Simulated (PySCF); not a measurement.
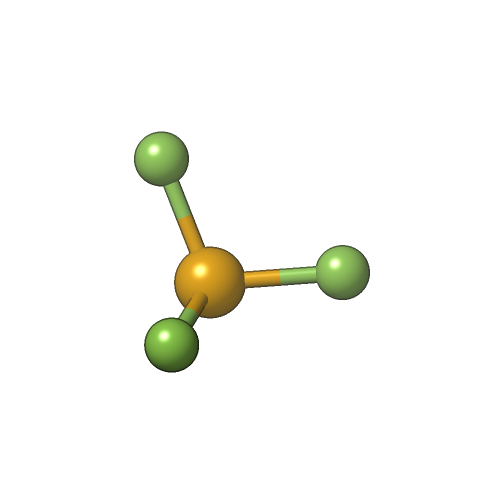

The picture comes from a calculation with PySCF.

Every bond is drawn as one stick, whatever its order. Colours: nitrogen orange, hydrogen green.

Describe the molecule.

Formula NH₃. The point group is C3v. Coordination: 1 N trigonal pyramidal.

Time and hardware: a run of the PBE0-D4/def2-TZVP relaxation behind this (4 atoms in its input) took 4.1 s on 4 threads of Arm Neoverse V1. The host was shared with other jobs.
